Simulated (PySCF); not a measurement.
# Cr: excitation energies in x2c-TZVPPall plus 1 even-tempered diffuse shell per l

Wanted: the excitation energy of chromium, up a ladder of methods.

Program: PySCF 2.14.0. Level of theory: unrestricted determinants in a Gaussian basis, no spin-orbit coupling in the energies. These are calculated values, not measurements, unless marked.

**1. The atom as given**

```
Element                                   : chromium (Z = 24)
Basis                                     : x2c-TZVPPall with one added diffuse shell each of s, p, d, f type (7s6p5d3f1g, 80 functions)
Hamiltonian                               : the spin-free X2C one-electron Hamiltonian (Gaussian nucleus)
State 1                                   : Cr: [Ar] 3d4 4s1 4p1, one real determinant (an excited configuration)
State 2                                   : Cr: [Ar] 3d4 4s1 5s1, high-spin 7D determinant (an excited configuration)
Needed too, but not shown                 : Cr [Ar] 3d5 4s1 (7S)
Methods                                   : UHF, LDA, PBE, PBE0, r2SCAN, revPBE, M06-L, MN15, B97-3, MP2
Core shells frozen in the correlated runs : valence: [Ar]; valence and next inner shell: [Ne] (for Cr)
```

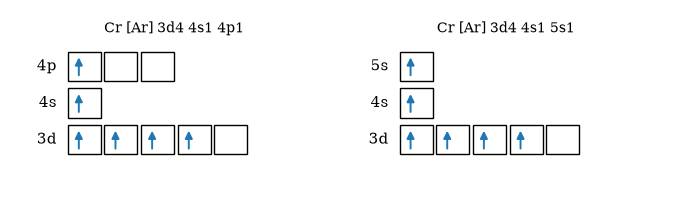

The shells outside the core, filled by Hund's rule for the drawing.

One driver process ran all states and methods and kept the integrals in memory. Each run is shown as a PySCF script that sums up its settings (the driver passes frozen orbitals as a list and adds second-order terms of double hybrids); the logs are those of the runs themselves. The driver starts from symmetry-adapted Hartree-Fock orbitals, holds the occupation by maximum overlap and uses a logarithmic radial grid for functionals, so a plain start would take other cycles.

The integrals over 80 functions and the set-up took 1.1 s of CPU time.

**2. Cr [Ar] 3d4 4s1 4p1, method by method**

#### UHF

File input.py:

```python
from pyscf import gto, scf, dft, mp, cc
import basis_set_exchange as bse
mol = gto.M(atom="Cr 0 0 0", charge=0, spin=6, symmetry="D2h",
            basis=gto.basis.parse(bse.get_basis("x2c-TZVPPall", elements=["Cr"], fmt="nwchem", augment_diffuse=1)),
            nucmod="G")
mf = scf.UHF(mol).sfx2c1e()
mf.irrep_nelec = {'Ag': (5, 3), 'B1g': (1, 0), 'B2g': (1, 0), 'B3g': (1, 0), 'B1u': (3, 2), 'B2u': (2, 2), 'B3u': (2, 2)}
mf.kernel()
```

What it wrote:

```text
damping factor = 0
level_shift factor = 0
DIIS = <class 'pyscf.scf.diis.CDIIS'>
diis_start_cycle = 1
diis_space = 10
diis_damp = 0
SCF conv_tol = 1e-09
SCF conv_tol_grad = None
number electrons alpha = 15  beta = 9
cycle= 1 E= -1049.5741982577  delta_E= -0.00659  |g|= 0.0285  |ddm|= 0.0685
cycle= 2 E= -1049.57496727336  delta_E= -0.000769  |g|= 0.0105  |ddm|= 0.0318
cycle= 3 E= -1049.57534374196  delta_E= -0.000376  |g|= 0.0063  |ddm|= 0.0271
cycle= 4 E= -1049.57563375244  delta_E= -0.00029  |g|= 0.0036  |ddm|= 0.0347
cycle= 5 E= -1049.5757187908  delta_E= -8.5e-05  |g|= 0.00143  |ddm|= 0.022
cycle= 6 E= -1049.57573354493  delta_E= -1.48e-05  |g|= 0.000212  |ddm|= 0.0128
cycle= 7 E= -1049.57573364378  delta_E= -9.89e-08  |g|= 4.94e-05  |ddm|= 0.000949
cycle= 8 E= -1049.57573365162  delta_E= -7.84e-09  |g|= 1.16e-05  |ddm|= 0.000356
cycle= 9 E= -1049.57573365205  delta_E= -4.39e-10  |g|= 2.27e-06  |ddm|= 8.72e-05
converged SCF energy = -1049.57573365205  <S^2> = 12.001403  2S+1 = 7.000401
```

CPU time 7 s on a shared host, the integrals not counted.

Orbital energies by shell (radii are means over both spins):

```
shell  electrons  mean orbital energy (eV)  spread (eV)  rms radius (bohr)
 1s α          1                   -6048.3            0             0.0734
 1s β          1                   -6048.1            0             0.0734
 2s α          1                   -731.03            0              0.316
 2s β          1                   -728.45            0              0.316
 2p α          3                   -612.23        0.111              0.287
 2p β          3                   -609.69        0.711              0.287
 3s α          1                   -101.78            0              0.964
 3s β          1                   -93.222            0              0.964
 3p α          3                   -67.461        1.383               1.04
 3p β          3                   -57.219        1.670               1.04
 3d α          4                   -16.249        1.069               1.40
 4s α          1                    -9.262            0               3.47
 4p α          1                    -5.105            0               4.45
```

⟨S²⟩ = 12.001, ⟨L²⟩ = 7.97.

Spin-orbit constants on these orbitals (cm⁻¹; bare nucleus, screened nucleus, mean field): 3d 462.7, 269.9, 237.3; 4p 227.3, 208.4, 196.5. To first order in LS coupling the lowest level has J = 0 and lies 0.0555 eV below the centre of the term.

⟨L²⟩ = 7.97 against 12 for a pure F term, so this real determinant mixes terms.

#### LDA

Changes to input.py:

```diff
@@ -5,3 +5,3 @@
             nucmod="G")
-mf = scf.UHF(mol).sfx2c1e()
+mf = dft.UKS(mol, xc="LDA,VWN").sfx2c1e()
 mf.irrep_nelec = {'Ag': (5, 3), 'B1g': (1, 0), 'B2g': (1, 0), 'B3g': (1, 0), 'B1u': (3, 2), 'B2u': (2, 2), 'B3u': (2, 2)}
```

What it wrote:

```text
damping factor = 0
level_shift factor = 0
DIIS = <class 'pyscf.scf.diis.CDIIS'>
diis_start_cycle = 1
diis_space = 10
diis_damp = 0
SCF conv_tol = 1e-09
SCF conv_tol_grad = None
number electrons alpha = 15  beta = 9
XC functionals = LDA,VWN
    P. A. M. Dirac.,  Math. Proc. Cambridge Philos. Soc. 26, 376 (1930)
    F. Bloch.,  Z. Phys. 57, 545 (1929)
    S. H. Vosko, L. Wilk, and M. Nusair.,  Can. J. Phys. 58, 1200 (1980)
cycle= 1 E= -1048.3087312619  delta_E= -0.0132  |g|= 0.0912  |ddm|= 0.343
cycle= 2 E= -1048.30639329166  delta_E= 0.00234  |g|= 0.13  |ddm|= 0.154
cycle= 3 E= -1048.31086758894  delta_E= -0.00447  |g|= 0.00317  |ddm|= 0.0888
cycle= 4 E= -1048.31086986357  delta_E= -2.27e-06  |g|= 0.000127  |ddm|= 0.00236
cycle= 5 E= -1048.31086986886  delta_E= -5.29e-09  |g|= 1.98e-05  |ddm|= 0.000341
cycle= 6 E= -1048.31086986903  delta_E= -1.68e-10  |g|= 5.52e-06  |ddm|= 6.53e-05
converged SCF energy = -1048.31086986903  <S^2> = 12.00018  2S+1 = 7.0000515
```

CPU time 1 s on a shared host, the integrals not counted.

#### PBE

Changes to input.py:

```diff
@@ -5,3 +5,3 @@
             nucmod="G")
-mf = dft.UKS(mol, xc="LDA,VWN").sfx2c1e()
+mf = dft.UKS(mol, xc="PBE").sfx2c1e()
 mf.irrep_nelec = {'Ag': (5, 3), 'B1g': (1, 0), 'B2g': (1, 0), 'B3g': (1, 0), 'B1u': (3, 2), 'B2u': (2, 2), 'B3u': (2, 2)}
```

What it wrote:

```text
damping factor = 0
level_shift factor = 0
DIIS = <class 'pyscf.scf.diis.CDIIS'>
diis_start_cycle = 1
diis_space = 10
diis_damp = 0
SCF conv_tol = 1e-09
SCF conv_tol_grad = None
number electrons alpha = 15  beta = 9
XC functionals = PBE
    J. P. Perdew, K. Burke, and M. Ernzerhof.,  Phys. Rev. Lett. 77, 3865 (1996)
    J. P. Perdew, K. Burke, and M. Ernzerhof.,  Phys. Rev. Lett. 78, 1396 (1997)
    J. P. Perdew, K. Burke, and M. Ernzerhof.,  Phys. Rev. Lett. 77, 3865 (1996)
    J. P. Perdew, K. Burke, and M. Ernzerhof.,  Phys. Rev. Lett. 78, 1396 (1997)
cycle= 1 E= -1050.40342958857  delta_E= -0.0113  |g|= 0.0709  |ddm|= 0.302
cycle= 2 E= -1050.40208560881  delta_E= 0.00134  |g|= 0.0999  |ddm|= 0.14
cycle= 3 E= -1050.40480677362  delta_E= -0.00272  |g|= 0.00243  |ddm|= 0.0706
cycle= 4 E= -1050.40480793798  delta_E= -1.16e-06  |g|= 0.000263  |ddm|= 0.002
cycle= 5 E= -1050.40480795899  delta_E= -2.1e-08  |g|= 4.83e-06  |ddm|= 0.000578
cycle= 6 E= -1050.404807959  delta_E= -1.3e-11  |g|= 6.84e-07  |ddm|= 2.02e-05
converged SCF energy = -1050.404807959  <S^2> = 12.000305  2S+1 = 7.0000873
```

It used 1.7 s of CPU time after the integrals (shared host).

#### PBE0

Changes to input.py:

```diff
@@ -5,3 +5,3 @@
             nucmod="G")
-mf = dft.UKS(mol, xc="PBE").sfx2c1e()
+mf = dft.UKS(mol, xc="PBE0").sfx2c1e()
 mf.irrep_nelec = {'Ag': (5, 3), 'B1g': (1, 0), 'B2g': (1, 0), 'B3g': (1, 0), 'B1u': (3, 2), 'B2u': (2, 2), 'B3u': (2, 2)}
```

What it wrote:

```text
damping factor = 0
level_shift factor = 0
DIIS = <class 'pyscf.scf.diis.CDIIS'>
diis_start_cycle = 1
diis_space = 10
diis_damp = 0
SCF conv_tol = 1e-09
SCF conv_tol_grad = None
number electrons alpha = 15  beta = 9
XC functionals = PBE0
    C. Adamo and V. Barone.,  J. Chem. Phys. 110, 6158 (1999)
    M. Ernzerhof and G. E. Scuseria.,  J. Chem. Phys. 110, 5029 (1999)
cycle= 1 E= -1050.43607776445  delta_E= -0.00799  |g|= 0.0292  |ddm|= 0.205
cycle= 2 E= -1050.43660668351  delta_E= -0.000529  |g|= 0.0263  |ddm|= 0.0933
cycle= 3 E= -1050.43714854011  delta_E= -0.000542  |g|= 0.00672  |ddm|= 0.0432
cycle= 4 E= -1050.43818776815  delta_E= -0.00104  |g|= 0.0129  |ddm|= 0.09
cycle= 5 E= -1050.43655762139  delta_E= 0.00163  |g|= 0.00983  |ddm|= 0.157
cycle= 6 E= -1050.43577754073  delta_E= 0.00078  |g|= 0.0264  |ddm|= 0.195
cycle= 7 E= -1050.43567780214  delta_E= 9.97e-05  |g|= 0.0306  |ddm|= 0.0183
cycle= 8 E= -1050.43599234634  delta_E= -0.000315  |g|= 0.00144  |ddm|= 0.0413
cycle= 9 E= -1050.43598969004  delta_E= 2.66e-06  |g|= 0.000894  |ddm|= 0.0141
cycle= 10 E= -1050.43598985503  delta_E= -1.65e-07  |g|= 1.2e-05  |ddm|= 0.00259
cycle= 11 E= -1050.43598985445  delta_E= 5.79e-10  |g|= 2.05e-05  |ddm|= 0.000152
converged SCF energy = -1050.43598985445  <S^2> = 12.000447  2S+1 = 7.0001278
```

CPU time 2.8 s on a shared host, the integrals not counted.

#### r2SCAN

Changes to input.py:

```diff
@@ -5,3 +5,3 @@
             nucmod="G")
-mf = dft.UKS(mol, xc="PBE0").sfx2c1e()
+mf = dft.UKS(mol, xc="R2SCAN").sfx2c1e()
 mf.irrep_nelec = {'Ag': (5, 3), 'B1g': (1, 0), 'B2g': (1, 0), 'B3g': (1, 0), 'B1u': (3, 2), 'B2u': (2, 2), 'B3u': (2, 2)}
```

What it wrote:

```text
damping factor = 0
level_shift factor = 0
DIIS = <class 'pyscf.scf.diis.CDIIS'>
diis_start_cycle = 1
diis_space = 10
diis_damp = 0
SCF conv_tol = 1e-09
SCF conv_tol_grad = None
number electrons alpha = 15  beta = 9
XC functionals = R2SCAN
    J. W. Furness, A. D. Kaplan, J. Ning, J. P. Perdew, and J. Sun.,  J. Phys. Chem. Lett. 11, 8208-8215 (2020)
    J. W. Furness, A. D. Kaplan, J. Ning, J. P. Perdew, and J. Sun.,  J. Phys. Chem. Lett. 11, 9248-9248 (2020)
    J. W. Furness, A. D. Kaplan, J. Ning, J. P. Perdew, and J. Sun.,  J. Phys. Chem. Lett. 11, 8208-8215 (2020)
    J. W. Furness, A. D. Kaplan, J. Ning, J. P. Perdew, and J. Sun.,  J. Phys. Chem. Lett. 11, 9248-9248 (2020)
cycle= 1 E= -1050.6145161946  delta_E= -0.0107  |g|= 0.0436  |ddm|= 0.292
cycle= 2 E= -1050.61446206569  delta_E= 5.41e-05  |g|= 0.046  |ddm|= 0.136
cycle= 3 E= -1050.61495076192  delta_E= -0.000489  |g|= 0.00391  |ddm|= 0.0555
cycle= 4 E= -1050.61495477584  delta_E= -4.01e-06  |g|= 0.000275  |ddm|= 0.00542
cycle= 5 E= -1050.61495473456  delta_E= 4.13e-08  |g|= 0.000215  |ddm|= 0.00199
cycle= 6 E= -1050.61495474598  delta_E= -1.14e-08  |g|= 1.41e-05  |ddm|= 0.000498
cycle= 7 E= -1050.61495474605  delta_E= -7.44e-11  |g|= 7.25e-07  |ddm|= 2.71e-05
converged SCF energy = -1050.61495474605  <S^2> = 12.000716  2S+1 = 7.0002046
```

It used 3.1 s of CPU time after the integrals (shared host).

#### revPBE

Changes to input.py:

```diff
@@ -5,3 +5,3 @@
             nucmod="G")
-mf = dft.UKS(mol, xc="R2SCAN").sfx2c1e()
+mf = dft.UKS(mol, xc="PBE_R,PBE").sfx2c1e()
 mf.irrep_nelec = {'Ag': (5, 3), 'B1g': (1, 0), 'B2g': (1, 0), 'B3g': (1, 0), 'B1u': (3, 2), 'B2u': (2, 2), 'B3u': (2, 2)}
```

What it wrote:

```text
damping factor = 0
level_shift factor = 0
DIIS = <class 'pyscf.scf.diis.CDIIS'>
diis_start_cycle = 1
diis_space = 10
diis_damp = 0
SCF conv_tol = 1e-09
SCF conv_tol_grad = None
number electrons alpha = 15  beta = 9
XC functionals = PBE_R,PBE
    Y. Zhang and W. Yang.,  Phys. Rev. Lett. 80, 890 (1998)
    J. P. Perdew, K. Burke, and M. Ernzerhof.,  Phys. Rev. Lett. 77, 3865 (1996)
    J. P. Perdew, K. Burke, and M. Ernzerhof.,  Phys. Rev. Lett. 78, 1396 (1997)
cycle= 1 E= -1050.54492797558  delta_E= -0.0111  |g|= 0.0678  |ddm|= 0.295
cycle= 2 E= -1050.54373241011  delta_E= 0.0012  |g|= 0.095  |ddm|= 0.141
cycle= 3 E= -1050.54620985565  delta_E= -0.00248  |g|= 0.00239  |ddm|= 0.0676
cycle= 4 E= -1050.54621100342  delta_E= -1.15e-06  |g|= 0.000342  |ddm|= 0.00239
cycle= 5 E= -1050.5462110403  delta_E= -3.69e-08  |g|= 7.04e-06  |ddm|= 0.000753
cycle= 6 E= -1050.54621104033  delta_E= -2.46e-11  |g|= 1.81e-06  |ddm|= 2.55e-05
converged SCF energy = -1050.54621104033  <S^2> = 12.00032  2S+1 = 7.0000913
```

It used 1.3 s of CPU time after the integrals (shared host).

#### M06-L

Changes to input.py:

```diff
@@ -5,3 +5,3 @@
             nucmod="G")
-mf = dft.UKS(mol, xc="PBE_R,PBE").sfx2c1e()
+mf = dft.UKS(mol, xc="M06L").sfx2c1e()
 mf.irrep_nelec = {'Ag': (5, 3), 'B1g': (1, 0), 'B2g': (1, 0), 'B3g': (1, 0), 'B1u': (3, 2), 'B2u': (2, 2), 'B3u': (2, 2)}
```

What it wrote:

```text
damping factor = 0
level_shift factor = 0
DIIS = <class 'pyscf.scf.diis.CDIIS'>
diis_start_cycle = 1
diis_space = 10
diis_damp = 0
SCF conv_tol = 1e-09
SCF conv_tol_grad = None
number electrons alpha = 15  beta = 9
XC functionals = M06L
    Y. Zhao and D. G. Truhlar.,  J. Chem. Phys. 125, 194101 (2006)
    Y. Zhao and D. G. Truhlar.,  J. Chem. Phys. 125, 194101 (2006)
    Y. Zhao and D. G. Truhlar.,  Theor. Chem. Acc. 120, 215 (2008)
cycle= 1 E= -1050.55878996134  delta_E= -0.00987  |g|= 0.0321  |ddm|= 0.254
cycle= 2 E= -1050.55877726608  delta_E= 1.27e-05  |g|= 0.038  |ddm|= 0.111
cycle= 3 E= -1050.559168999  delta_E= -0.000392  |g|= 0.00555  |ddm|= 0.0274
cycle= 4 E= -1050.55916663476  delta_E= 2.36e-06  |g|= 0.0064  |ddm|= 0.00724
cycle= 5 E= -1050.55916537113  delta_E= 1.26e-06  |g|= 0.00625  |ddm|= 0.00263
cycle= 6 E= -1050.55917267595  delta_E= -7.3e-06  |g|= 0.00686  |ddm|= 0.00289
cycle= 7 E= -1050.55917262842  delta_E= 4.75e-08  |g|= 0.00801  |ddm|= 0.000393
cycle= 8 E= -1050.55917485634  delta_E= -2.23e-06  |g|= 0.00876  |ddm|= 0.000569
cycle= 9 E= -1050.55917398648  delta_E= 8.7e-07  |g|= 0.00935  |ddm|= 0.000131
cycle= 10 E= -1050.55917386125  delta_E= 1.25e-07  |g|= 0.00819  |ddm|= 0.000839
[... 98 lines left out ...]
cycle= 43 E= -1050.5728549064  delta_E= 0.00438  |g|= 0.037  |ddm|= 1.08
cycle= 44 E= -1050.57653323201  delta_E= -0.00368  |g|= 0.04  |ddm|= 1.08
cycle= 45 E= -1050.57334484023  delta_E= 0.00319  |g|= 0.0275  |ddm|= 1.08
cycle= 46 E= -1050.5763069603  delta_E= -0.00296  |g|= 0.0431  |ddm|= 1.08
cycle= 47 E= -1050.57345807106  delta_E= 0.00285  |g|= 0.0253  |ddm|= 1.08
cycle= 48 E= -1050.57627996591  delta_E= -0.00282  |g|= 0.0432  |ddm|= 1.08
cycle= 49 E= -1050.57361549707  delta_E= 0.00266  |g|= 0.0213  |ddm|= 1.08
cycle= 50 E= -1050.57600800006  delta_E= -0.00239  |g|= 0.047  |ddm|= 1.08
cycle= 51 E= -1050.57357875687  delta_E= 0.00243  |g|= 0.0218  |ddm|= 1.08
cycle= 52 E= -1050.57618390001  delta_E= -0.00261  |g|= 0.0446  |ddm|= 1.08
[... the stored log ends here ...]
```

CPU time 66 s on a shared host, the integrals not counted.

This run did not converge, so its energy enters no difference.

#### MN15

Changes to input.py:

```diff
@@ -5,3 +5,3 @@
             nucmod="G")
-mf = dft.UKS(mol, xc="M06L").sfx2c1e()
+mf = dft.UKS(mol, xc="MN15").sfx2c1e()
 mf.irrep_nelec = {'Ag': (5, 3), 'B1g': (1, 0), 'B2g': (1, 0), 'B3g': (1, 0), 'B1u': (3, 2), 'B2u': (2, 2), 'B3u': (2, 2)}
```

What it wrote:

```text
damping factor = 0
level_shift factor = 0
DIIS = <class 'pyscf.scf.diis.CDIIS'>
diis_start_cycle = 1
diis_space = 10
diis_damp = 0
SCF conv_tol = 1e-09
SCF conv_tol_grad = None
number electrons alpha = 15  beta = 9
XC functionals = MN15
    H. S. Yu, X. He, S. L. Li, and D. G. Truhlar.,  Chem. Sci. 7, 5032-5051 (2016)
    H. S. Yu, X. He, S. L. Li, and D. G. Truhlar.,  Chem. Sci. 7, 5032-5051 (2016)
cycle= 1 E= -1051.1141476467  delta_E= -0.0215  |g|= 0.0274  |ddm|= 0.39
cycle= 2 E= -1051.11452147834  delta_E= -0.000374  |g|= 0.0131  |ddm|= 0.0618
cycle= 3 E= -1051.11471074136  delta_E= -0.000189  |g|= 0.00696  |ddm|= 0.0271
cycle= 4 E= -1051.11499552374  delta_E= -0.000285  |g|= 0.00603  |ddm|= 0.0348
cycle= 5 E= -1051.11476505145  delta_E= 0.00023  |g|= 0.00489  |ddm|= 0.0272
cycle= 6 E= -1051.11437018045  delta_E= 0.000395  |g|= 0.00576  |ddm|= 0.112
cycle= 7 E= -1051.11437681699  delta_E= -6.64e-06  |g|= 0.00367  |ddm|= 0.00281
cycle= 8 E= -1051.11437765032  delta_E= -8.33e-07  |g|= 0.00103  |ddm|= 0.0131
cycle= 9 E= -1051.11437783897  delta_E= -1.89e-07  |g|= 2.49e-05  |ddm|= 0.00266
cycle= 10 E= -1051.11437783924  delta_E= -2.64e-10  |g|= 3.54e-06  |ddm|= 0.000114
converged SCF energy = -1051.11437783924  <S^2> = 12.000503  2S+1 = 7.0001437
```

It used 4.5 s of CPU time after the integrals (shared host).

#### B97-3

Changes to input.py:

```diff
@@ -5,3 +5,3 @@
             nucmod="G")
-mf = dft.UKS(mol, xc="MN15").sfx2c1e()
+mf = dft.UKS(mol, xc="HYB_GGA_XC_B97_3").sfx2c1e()
 mf.irrep_nelec = {'Ag': (5, 3), 'B1g': (1, 0), 'B2g': (1, 0), 'B3g': (1, 0), 'B1u': (3, 2), 'B2u': (2, 2), 'B3u': (2, 2)}
```

What it wrote:

```text
damping factor = 0
level_shift factor = 0
DIIS = <class 'pyscf.scf.diis.CDIIS'>
diis_start_cycle = 1
diis_space = 10
diis_damp = 0
SCF conv_tol = 1e-09
SCF conv_tol_grad = None
number electrons alpha = 15  beta = 9
XC functionals = HYB_GGA_XC_B97_3
    T. W. Keal and D. J. Tozer.,  J. Chem. Phys. 123, 121103 (2005)
cycle= 1 E= -1050.50236112897  delta_E= -0.0074  |g|= 0.0244  |ddm|= 0.17
cycle= 2 E= -1050.50292469333  delta_E= -0.000564  |g|= 0.0208  |ddm|= 0.0869
cycle= 3 E= -1050.5033891052  delta_E= -0.000464  |g|= 0.00659  |ddm|= 0.0394
cycle= 4 E= -1050.50430350506  delta_E= -0.000914  |g|= 0.0115  |ddm|= 0.0811
cycle= 5 E= -1050.50281191276  delta_E= 0.00149  |g|= 0.00963  |ddm|= 0.144
cycle= 6 E= -1050.50163728026  delta_E= 0.00117  |g|= 0.0364  |ddm|= 0.239
cycle= 7 E= -1050.50154326888  delta_E= 9.4e-05  |g|= 0.039  |ddm|= 0.0288
cycle= 8 E= -1050.50202317419  delta_E= -0.00048  |g|= 0.0121  |ddm|= 0.0433
cycle= 9 E= -1050.5020463607  delta_E= -2.32e-05  |g|= 0.00298  |ddm|= 0.0375
cycle= 10 E= -1050.502049323  delta_E= -2.96e-06  |g|= 0.000353  |ddm|= 0.00362
cycle= 11 E= -1050.50204935449  delta_E= -3.15e-08  |g|= 0.000138  |ddm|= 0.000393
cycle= 12 E= -1050.50204936039  delta_E= -5.9e-09  |g|= 5.66e-06  |ddm|= 0.000252
cycle= 13 E= -1050.50204936038  delta_E= 1.25e-11  |g|= 1.74e-06  |ddm|= 3.51e-05
converged SCF energy = -1050.50204936038  <S^2> = 12.000552  2S+1 = 7.0001576
```

CPU time 3 s on a shared host, the integrals not counted.

**3. Cr [Ar] 3d4 4s1 4p1, continued**

#### MP2 (valence)

input.py, as its differences from that of step 2:

```diff
@@ -5,4 +5,5 @@
             nucmod="G")
-mf = dft.UKS(mol, xc="HYB_GGA_XC_B97_3").sfx2c1e()
+mf = scf.UHF(mol).sfx2c1e()
 mf.irrep_nelec = {'Ag': (5, 3), 'B1g': (1, 0), 'B2g': (1, 0), 'B3g': (1, 0), 'B1u': (3, 2), 'B2u': (2, 2), 'B3u': (2, 2)}
 mf.kernel()
+mp.UMP2(mf, frozen=9).kernel()
```

The driver printed no log here.

It used 0.09 s of CPU time after the integrals (shared host).

With 6 electrons correlated, the MP2 correlation energy is -0.05754 hartree (-0.05754 same spin, 0.00000 opposite spin); the SCS form gives -0.01918. Largest pairs of shells: 3d-3d -0.0411, 3d-4s -0.0094, 3d-4p -0.0052, 4s-4p -0.0019, 4p-4p 0.0000.

#### MP2 (valence and next inner shell)

Changes to input.py:

```diff
@@ -8,2 +8,2 @@
 mf.kernel()
-mp.UMP2(mf, frozen=9).kernel()
+mp.UMP2(mf, frozen=5).kernel()
```

No log was kept for this step.

CPU time 0.29 s on a shared host, the integrals not counted.

With 14 electrons correlated, the MP2 correlation energy is -0.35821 hartree (-0.13244 same spin, -0.22577 opposite spin); the SCS form gives -0.31507. Largest pairs of shells: 3p-3d -0.1359, 3p-3p -0.0916, 3d-3d -0.0411, 3s-3p -0.0322, 3s-3d -0.0216.

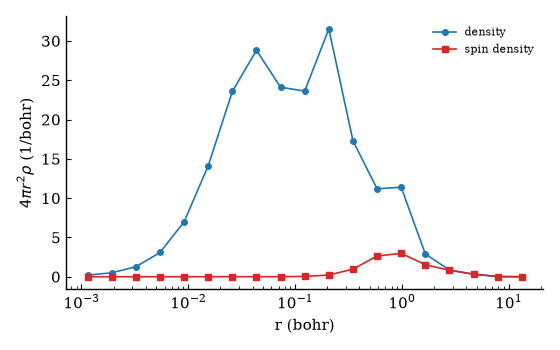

Radial density 4πr²ρ of Cr at UHF, at 19 stored radii joined by straight lines.

(Part 1 of 2 ends here.)
